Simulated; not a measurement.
## Two runs on CH$_{9}$BOSi

System: CH$_{9}$BOSi.
Method of run 1: RKS B3LYP-D4/6-31G.

The geometry comes from this level: PBE0-D4/def2-TZVP. Text and figures count atoms from 1; the logs count them from 0 in places.

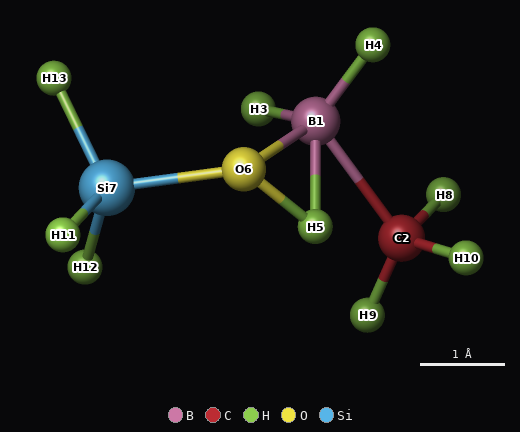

**Figure 1.** The structure as given in the input (ball-and-stick view, seen at a tilt; atoms are numbered from 1 in the order of the input). Bond lengths as drawn: B–C 1.75 Å, B–H 1.20 to 1.42 Å, B–O 1.59 Å, C–H 1.09 Å, H–O 1.22 Å, H–Si 1.48 to 1.49 Å and O–Si 1.66 Å.

The input, run 1:
```yaml
crystal:
  periodic: [false, false, false]
  atoms:
    - {symbol: B, position_ang: [-0.303691, -0.677709, 0.692045]}
    - {symbol: C, position_ang: [-0.927944, 0.859442, 1.252813]}
    - {symbol: H, position_ang: [-1.090705, -1.139620, -0.092610]}
    - {symbol: H, position_ang: [0.007747, -1.333495, 1.643174]}
    - {symbol: H, position_ang: [0.204513, 0.634014, 0.474560]}
    - {symbol: O, position_ang: [0.991276, -0.133278, -0.058445]}
    - {symbol: Si, position_ang: [1.127239, -0.337389, -1.700775]}
    - {symbol: H, position_ang: [-1.771083, 0.344295, 1.718858]}
    - {symbol: H, position_ang: [-1.359577, 1.574616, 0.547395]}
    - {symbol: H, position_ang: [-0.400213, 1.385568, 2.051305]}
    - {symbol: H, position_ang: [2.405412, 0.284313, -2.123155]}
    - {symbol: H, position_ang: [-0.006788, 0.326839, -2.396097]}
    - {symbol: H, position_ang: [1.123914, -1.787595, -2.009068]}
basis:
  gaussian: {orbitals: 6-31G}
hamiltonian: {xc: {name: B3LYP}, dispersion: d4}
```

Launched with:
```bash
dft run in.yaml --threads 4 --pin off --events-out ev --progress --plain --max-ram 9574MiB
```

Hardware: 4 threads of Arm Neoverse N1, 23 GiB of memory available, shared host.

Output (run 1):
```
Functional definition: B3LYP
  parameter a0 = 0.2
  parameter ax = 0.72
  parameter ac = 0.81
  exchange = (1 - a0 - ax)*slater_x + ax*b88_x + a0*exact_x
  correlation = (1 - ac)*vwn_rpa_c + ac*lyp_c
756 factors; integrals over basis functions are off by at most 1.9e-4 eV
mean field evaluation 1: about -11776.1007 eV, gradient 5.2e1 eV
mean field evaluation 2: about -11769.0901 eV, gradient 8.0e1 eV
mean field evaluation 4: about -11781.6570 eV, gradient 3.4e0 eV
mean field evaluation 8: about -11781.8639 eV, gradient 1.4e-1 eV
mean field evaluation 16: about -11781.8640 eV, gradient 4.9e-5 eV
mean field -11781.86397836 eV, -432.9755151705 hartree, gradient 4.9e-5 eV, S^2 0.000000; 0 other end points of the search recorded, 0 dependent functions left out
reference -11781.86422854 eV, -432.9755243643 hartree; 21, 21 occupied and 37, 37 virtual orbitals, 756 factors
Total energy: -11782.22517914 eV, -432.9887890544 hartree
```

For run 2 the input was changed thus:
```diff
-    - {symbol: B, position_ang: [-0.303691, -0.677709, 0.692045]}
-    - {symbol: C, position_ang: [-0.927944, 0.859442, 1.252813]}
-    - {symbol: H, position_ang: [-1.090705, -1.139620, -0.092610]}
-    - {symbol: H, position_ang: [0.007747, -1.333495, 1.643174]}
-    - {symbol: H, position_ang: [0.204513, 0.634014, 0.474560]}
-    - {symbol: O, position_ang: [0.991276, -0.133278, -0.058445]}
-    - {symbol: Si, position_ang: [1.127239, -0.337389, -1.700775]}
-    - {symbol: H, position_ang: [-1.771083, 0.344295, 1.718858]}
-    - {symbol: H, position_ang: [-1.359577, 1.574616, 0.547395]}
-    - {symbol: H, position_ang: [-0.400213, 1.385568, 2.051305]}
-    - {symbol: H, position_ang: [2.405412, 0.284313, -2.123155]}
-    - {symbol: H, position_ang: [-0.006788, 0.326839, -2.396097]}
-    - {symbol: H, position_ang: [1.123914, -1.787595, -2.009068]}
+    - {symbol: B, position_ang: [-0.350608, -0.605102, 0.773918]}
+    - {symbol: C, position_ang: [-1.119629, 0.722548, 1.196786]}
+    - {symbol: H, position_ang: [-0.834640, -1.209371, -0.174539]}
+    - {symbol: H, position_ang: [0.009848, -1.337761, 1.661321]}
+    - {symbol: H, position_ang: [1.428907, 0.707595, 0.402991]}
+    - {symbol: O, position_ang: [1.080459, -0.114479, 0.045887]}
+    - {symbol: Si, position_ang: [0.941029, -0.304193, -1.635281]}
+    - {symbol: H, position_ang: [-2.075658, 0.455383, 1.658940]}
+    - {symbol: H, position_ang: [-1.355697, 1.386963, 0.357028]}
+    - {symbol: H, position_ang: [-0.578094, 1.310490, 1.949160]}
+    - {symbol: H, position_ang: [2.140090, 0.389516, -2.175935]}
+    - {symbol: H, position_ang: [-0.283912, 0.346817, -2.142149]}
+    - {symbol: H, position_ang: [0.998005, -1.748408, -1.918125]}
```

How does run 2 compare with run 1?

With the same method and basis, run 2 lies 31.2 kcal/mol lower.

Output (run 2):
```
Functional definition: B3LYP
  parameter a0 = 0.2
  parameter ax = 0.72
  parameter ac = 0.81
  exchange = (1 - a0 - ax)*slater_x + ax*b88_x + a0*exact_x
  correlation = (1 - ac)*vwn_rpa_c + ac*lyp_c
756 factors; integrals over basis functions are off by at most 2.1e-4 eV
mean field evaluation 1: about -11776.4472 eV, gradient 5.5e1 eV
mean field evaluation 2: about -11771.3266 eV, gradient 7.4e1 eV
mean field evaluation 4: about -11782.9961 eV, gradient 2.9e0 eV
mean field evaluation 8: about -11783.2024 eV, gradient 1.3e-1 eV
mean field evaluation 16: about -11783.2025 eV, gradient 5.9e-5 eV
mean field -11783.20252033 eV, -433.0247056806 hartree, gradient 5.9e-5 eV, S^2 0.000000; 0 other end points of the search recorded, 0 dependent functions left out
reference -11783.20277365 eV, -433.0247149898 hartree; 21, 21 occupied and 37, 37 virtual orbitals, 756 factors
Total energy: -11783.57716669 eV, -433.0384736804 hartree
```

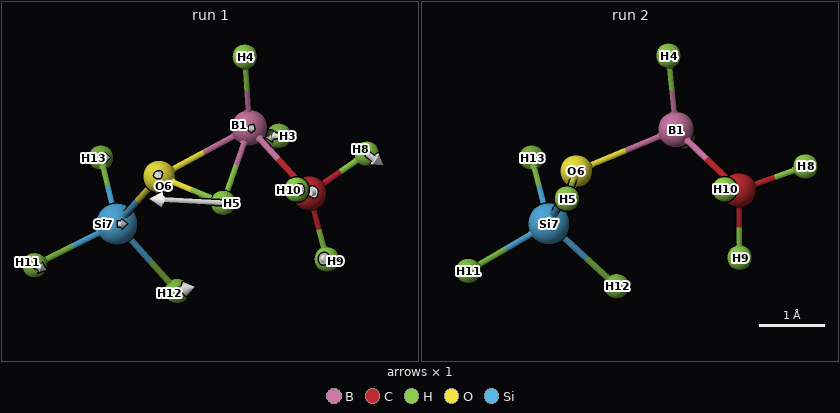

**Figure 2.** The two input geometries at one scale (ball-and-stick view, seen at a tilt). The white arrows on the first give the shifts of the atoms after the best rigid fit, at true length. An H atom moves most after the best rigid fit: 1.24 Å. Largest moves by element: H 1.24 Å, C 0.24 Å, Si 0.19 Å, O 0.15 Å, B 0.12 Å. Among the contacts that change: B–H 1.423 → 2.242 Å, H–O 1.221 → 0.962 Å, B–C 1.751 → 1.591 Å, B–O 1.593 → 1.679 Å.

The two runs side by side:

```csv
quantity,run 1,run 2
outcome,converged,converged
total energy (hartree),−432.988789,−433.038474
basis functions,58,58
wall time (shared host),1.2 s,1.2 s
```
